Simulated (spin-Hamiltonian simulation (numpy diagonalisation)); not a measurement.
# A spin-3/2 vacancy: spin levels against field

Levels of a spin Hamiltonian for a vacancy with spin 3/2 with the field along z. Spin S = 3/2; g = 2.0037; D = 22.5 MHz; E = 3.21 MHz.

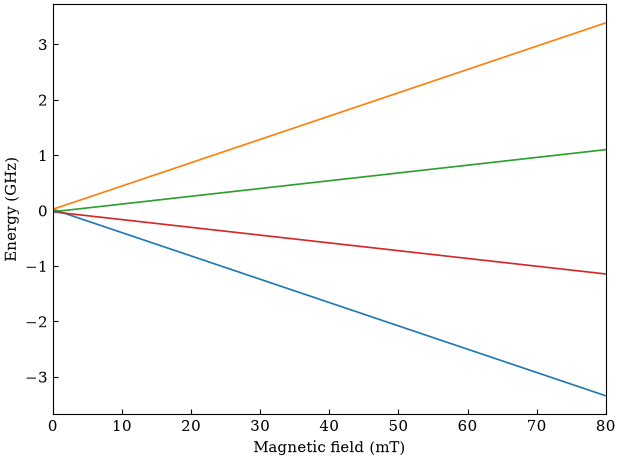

The diagram has 4 levels: 2S + 1 = 4 for the electron spin; the nucleus is left out. At zero field they fall into two groups, 46.4 MHz apart. The splitting is the zero-field splitting of the electron spin. Levels 1 and 2, counted from below, cross at 1.6 mT. Levels 2 and 3, counted from below, come closest at 0.8 mT, where 11.1 MHz still part them.

Unless a measurement is named, the values are calculated.
